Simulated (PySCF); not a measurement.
```xyz
18

C     0.5000    0.8321    0.9960
C     0.1652    0.0039   -0.0034
C    -1.1421   -0.4484   -0.4848
C    -2.2721   -0.6726    0.4882
C    -2.3256    0.4857   -0.4495
C     1.4698   -0.4273   -0.6123
C     2.5381   -0.4457    0.4650
C     1.9812    0.8618    0.9423
C     2.4815    0.6935   -0.4608
H    -0.1061    1.3707    1.6944
H    -1.0802   -1.1275   -1.3275
H    -2.0724   -0.4778    1.5304
H    -2.9321   -1.5094    0.3159
H    -2.1620    1.4742   -0.0491
H    -3.0231    0.4544   -1.2729
H     1.5088   -1.1075   -1.4527
H     3.2888   -1.1383    0.7798
H     3.1734    1.1844   -1.1109
```

Geometry: GFN2-xTB.

Computed with PySCF 2.14.0, density-fitted response routines, UKS B3LYP, pcH-1 on C H, non-relativistic, mean-field spin-orbit, GIAO.

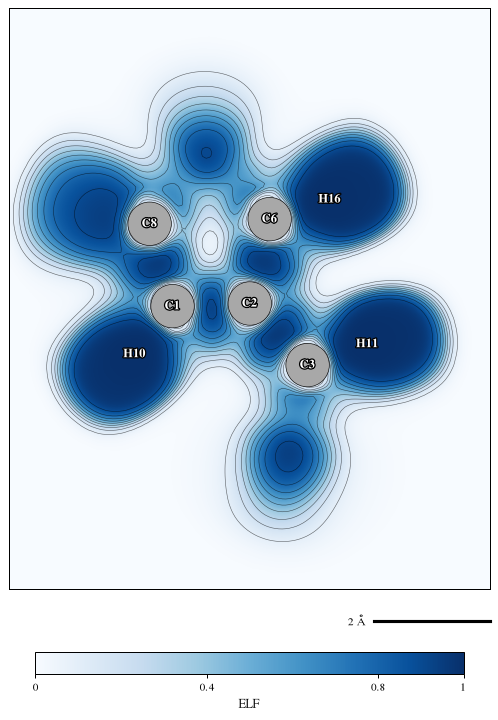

C9H9 (doublet). ELF on the plane of atoms C8, C1 and H10. Grey discs cover the atomic cores.

Describe what can be read from this map.

The section cuts through C and H sites.
C–C (1.34 Å): the ELF peaks at about 0.90 between the atoms (a multiple bond).
C–H (1.07 Å): the ELF climbs to about 1 towards the hydrogen, as it does in any bond to H: an ordinary covalent bond to hydrogen.
C–C (1.46 Å): the ELF peaks at about 0.95 between the atoms; a covalent bond.
C–C (1.48 Å): the ELF peaks at about 0.95 between the atoms: a covalent bond.

Cost: the PySCF run behind this (18 atoms in its input) needed 52 s on one thread of AMD EPYC 9R45, with a peak memory of 0.97 GiB. The host was shared with other jobs, which can slow a run.
